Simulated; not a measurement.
# Honeycomb GaAs monolayer from above and from the side

Honeycomb GaAs monolayer; a = 4.024 Å in the plane. Cell and atoms were relaxed with PBE with D3(BJ) dispersion.

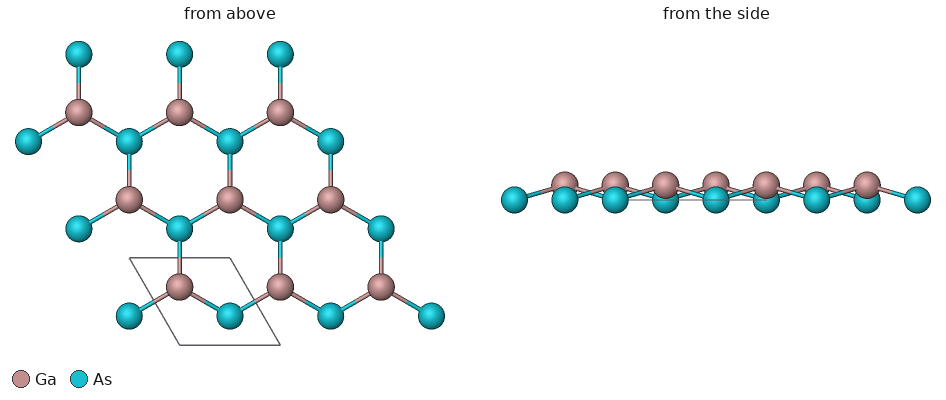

From bottom to top the planes hold As, Ga, and the layer measures 0.59 Å from the lowest to the highest nuclei. Around each Ga lie three As, in a flat triangle, 2.40 Å away.

Cost of the run (cell relaxation, PBE-D3(BJ), GaAs, 2 atoms, k-mesh 12×12×1, cutoff 420 eV): 27 s of wall time on 2 threads of Arm Neoverse V2, shared host.
